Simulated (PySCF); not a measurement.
# [C3H3O2]− (SMILES C=CC(=O)[O-]): levels of theory compared

We compute a comparison of 5 runs (HF/3-21G, PBE0/6-31G, PBE0/def2-SVP, SVWN5/def2-SVPD, MP2/6-31G) of [C3H3O2]−. Input form: a Python script.

Program for the calculation: PySCF 2.14.0.

## (1) Starting point

[C3H3O2]− has 8 atoms, charge -1, and is taken as a singlet. As SMILES, `C=CC(=O)[O-]`. The shape is that of a GFN2-xTB optimisation. This is one conformer, not always the lowest.

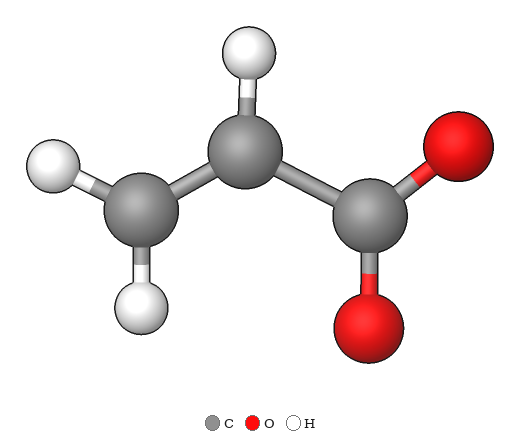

The structure, seen from a chosen angle (carbon grey, oxygen red, hydrogen white).

## (2) Energy and forces at HF/3-21G (run 1)

mol.xyz

```xyz
8
C3H3O2
C     -0.733420     0.827850     0.577220
C     -0.344000    -0.356000     0.143270
C      0.959050    -0.579460    -0.667460
O      1.163100    -1.758690    -1.005600
O      1.651940     0.425420    -0.890980
H     -1.644040     0.998670     1.144180
H     -0.126490     1.695560     0.367480
H     -0.926140    -1.253360     0.331890
```

job.py

```python
# C=CC(=O)[O-]
import pyscf.grad
from pyscf import gto, scf

mol = gto.Mole()
mol.atom = 'mol.xyz'
mol.basis = '3-21g'
mol.charge = -1
mol.max_memory = 1860
mol.spin = 0
mol.verbose = 4
mol.build()

myscf = scf.RHF(mol)
myscf.conv_tol = 1e-10
myscf.kernel()
if not myscf.converged:
    myscf = myscf.newton().run(myscf.mo_coeff, myscf.mo_occ)

etot = myscf.e_tot
print(f'total energy: {etot:.8f} hartree')
grad = myscf.Gradients().kernel()
dip = myscf.dip_moment()
pop, q = myscf.mulliken_pop()
```

The run is started by

```bash
$ OMP_NUM_THREADS=1 python job.py
```

Output:

```text
PySCF version 2.14.0

[... 66 lines left out ...]
converged SCF energy = -263.573738655153
total energy: -263.57373866 hartree
[... 12 lines left out ...]
WARN: System has nonzero charge -1; the dipole moment is origin-dependent.
[... 2 lines left out ...]
Dipole moment(X, Y, Z, Debye): -6.53054,  2.79943,  4.34749
[... 60 lines left out ...]
charge of    7H =      0.17468
```

Wall time 4.2 s (1 thread of Intel Xeon at 2.50GHz (Skylake/Cascade Lake), shared host); peak memory 0.12 GiB.

## (3) Energy and gradient at PBE0/6-31G (run 2)

mol.xyz, as its differences from that of step 2:

```diff
@@ -1,3 +1,3 @@
 8
-C3H3O2
+
 C     -0.733420     0.827850     0.577220
```

calc.py

```python
# C=CC(=O)[O-]
from pyscf import gto, dft

mol = gto.M(
    atom='mol.xyz',
    verbose=4,
    max_memory=1860,
    charge=-1,
    basis='6-31g',
    spin=0,
)

mf = dft.RKS(mol)
mf.xc = 'pbe0'
mf.conv_tol = 1e-10
mf.grids.level = 5
mf.kernel()
if not mf.converged:
    mf = mf.newton().run(mf.mo_coeff, mf.mo_occ)

e_final = mf.e_tot
print('E = %.10f Eh' % e_final)
grad = mf.nuc_grad_method().kernel()
mf.analyze()
```

The run is started by

```bash
$ OMP_NUM_THREADS=1 python calc.py
```

Output:

```text
PySCF version 2.14.0

[... 92 lines left out ...]
Total Energy =                        -266.202892991565079
[... 8 lines left out ...]
MO #2   energy= -18.9387799487634  occ= 2
[... 6 lines left out ...]
MO #9   energy= -0.438451927189385 occ= 2
[... 6 lines left out ...]
MO #16  energy= -0.10351022617989  occ= 2
[... 6 lines left out ...]
MO #23  energy= 0.335280869226497  occ= 0
[... 6 lines left out ...]
MO #30  energy= 0.746258665278802  occ= 0
[... 6 lines left out ...]
MO #37  energy= 1.04471951429412   occ= 0
[... 6 lines left out ...]
MO #44  energy= 1.30655518383484   occ= 0
[... 6 lines left out ...]
MO #51  energy= 2.31301632479147   occ= 0
[... 63 lines left out ...]
WARN: System has nonzero charge -1; the dipole moment is origin-dependent.
Location of origin: [0. 0. 0.]

Dipole moment(X, Y, Z, Debye): -6.29676,  2.68835,  4.19059
```

It took 40 s on 1 thread of Intel Xeon at 2.50GHz (Skylake/Cascade Lake), shared host; peak memory 0.53 GiB.

## (4) Energy and forces at PBE0/def2-SVP (run 3)

job.py

```python
# C=CC(=O)[O-]
from pyscf import gto, dft

molecule = gto.Mole()
molecule.atom = '''
C   -0.733420   0.827850   0.577220
C   -0.344000  -0.356000   0.143270
C    0.959050  -0.579460  -0.667460
O    1.163100  -1.758690  -1.005600
O    1.651940   0.425420  -0.890980
H   -1.644040   0.998670   1.144180
H   -0.126490   1.695560   0.367480
H   -0.926140  -1.253360   0.331890
'''
molecule.charge = -1
molecule.spin = 0
molecule.max_memory = 1860
molecule.basis = 'def2-svp'
molecule.verbose = 4
molecule.build()

mf = dft.RKS(molecule, xc='pbe0')
mf.conv_tol = 1e-10
mf.grids.level = 5
mf.kernel()
if not mf.converged:
    mf = mf.newton().run(mf.mo_coeff, mf.mo_occ)

energy = mf.e_tot
print('Final energy', energy)
grad = mf.nuc_grad_method().kernel()
dip = mf.dip_moment()
pop, q = mf.mulliken_pop()
```

The run is started by

```bash
$ OMP_NUM_THREADS=1 python job.py
```

Output:

```text
PySCF version 2.14.0

[... 79 lines left out ...]
converged SCF energy = -266.093441782961
Final energy -266.0934417829612
[... 13 lines left out ...]
WARN: System has nonzero charge -1; the dipole moment is origin-dependent.
[... 2 lines left out ...]
Dipole moment(X, Y, Z, Debye): -5.93249,  2.53817,  3.94946
[... 94 lines left out ...]
charge of    7H =     -0.03570
```

Wall time 59 s (1 thread of Intel Xeon at 2.50GHz (Skylake/Cascade Lake), shared host); peak memory 0.83 GiB.

Run 4 isn't shown in full; the table further down has it.

## (5) Energy and gradient at MP2/6-31G (run 5)

run.py

```python
# C=CC(=O)[O-]
from pyscf import gto, mp

mol = gto.M(
    atom='''
C     -0.733420     0.827850     0.577220
C     -0.344000    -0.356000     0.143270
C      0.959050    -0.579460    -0.667460
O      1.163100    -1.758690    -1.005600
O      1.651940     0.425420    -0.890980
H     -1.644040     0.998670     1.144180
H     -0.126490     1.695560     0.367480
H     -0.926140    -1.253360     0.331890
''',
    spin=0,
    max_memory=1860,
    verbose=3,
    charge=-1,
    basis='6-31g',
)

hf = mol.RHF()
hf.conv_tol = 1e-10
hf.kernel()
if not hf.converged:
    hf = hf.newton().run(hf.mo_coeff, hf.mo_occ)

pt = mp.MP2(hf, frozen=5).run()
energy = pt.e_tot
print('E = %.10f Eh' % energy)
grad = pt.nuc_grad_method().kernel()
hf.analyze()
```

The run is started by

```bash
$ OMP_NUM_THREADS=1 python run.py
```

Output:

```text
converged SCF energy = -264.957952625363
[... 14 lines left out ...]
MO #3   energy= -11.1448916313902  occ= 2
[... 5 lines left out ...]
MO #9   energy= -0.651294665913174 occ= 2
[... 5 lines left out ...]
MO #15  energy= -0.349025342312115 occ= 2
[... 5 lines left out ...]
MO #21  energy= 0.416320636716129  occ= 0
[... 5 lines left out ...]
MO #27  energy= 0.716975949700627  occ= 0
[... 5 lines left out ...]
MO #33  energy= 1.0813109222795    occ= 0
[... 5 lines left out ...]
MO #39  energy= 1.37266431469346   occ= 0
[... 5 lines left out ...]
MO #45  energy= 1.5967156750888    occ= 0
[... 5 lines left out ...]
MO #51  energy= 2.59890427343581   occ= 0
[... 10 lines left out ...]
WARN: System has nonzero charge -1; the dipole moment is origin-dependent.
Location of origin: [0. 0. 0.]

Dipole moment(X, Y, Z, Debye): -7.00520,  2.97555,  4.65977
```

Wall time 12 s (1 thread of Intel Xeon at 2.50GHz (Skylake/Cascade Lake), shared host); peak memory 0.17 GiB.

## (6) All runs side by side

| run | level | integration grid | frozen core orbitals | energy (Eh) | HOMO energy (eV) | LUMO energy (eV) | HOMO–LUMO gap (eV) | wall time |
| --- | --- | --- | --- | --- | --- | --- | --- | --- |
| 1 | HF/3-21G | – | – | -263.573739 | -3.72 | 8.95 | 12.68 | 4.2 s |
| 2 | PBE0/6-31G | 5 | – | -266.202893 | -0.60 | 4.87 | 5.47 | 40 s |
| 3 | PBE0/def2-SVP | 5 | – | -266.093442 | -0.63 | 4.72 | 5.35 | 59 s |
| 4 | SVWN5/def2-SVPD | 5 | – | -264.309665 | -0.11 | 2.85 | 2.96 | 87 s |
| 5 | MP2/6-31G | – | 5 | -265.466229 | -4.54 | 8.48 | 13.02 | 12 s |

## (7) What came out

| quantity | value |
| --- | --- |
| run 5: total energy | -265.46623 Eh |
| run 5: HOMO energy (Hartree–Fock orbitals) | -4.54 eV |
| run 5: LUMO energy (Hartree–Fock orbitals) | 8.48 eV |
| run 5: HOMO–LUMO gap (to an unbound level, set by the basis) | 13.02 eV |
| run 5: correlation energy (5 core orbitals frozen) | -508.3 mEh |
| run 5: largest force on an atom | 4.220 eV/Å |

Over runs 1, 2, 3, 4 the HOMO–LUMO gap runs from 2.96 eV (SVWN5/def2-SVPD) to 12.68 eV (HF/3-21G). The two ends differ in method and basis. The empty levels of an anion lie above zero and hang on the basis. Totals of different functionals can't be ranked against each other. All runs together took 3.4 min, the longest 87 s.
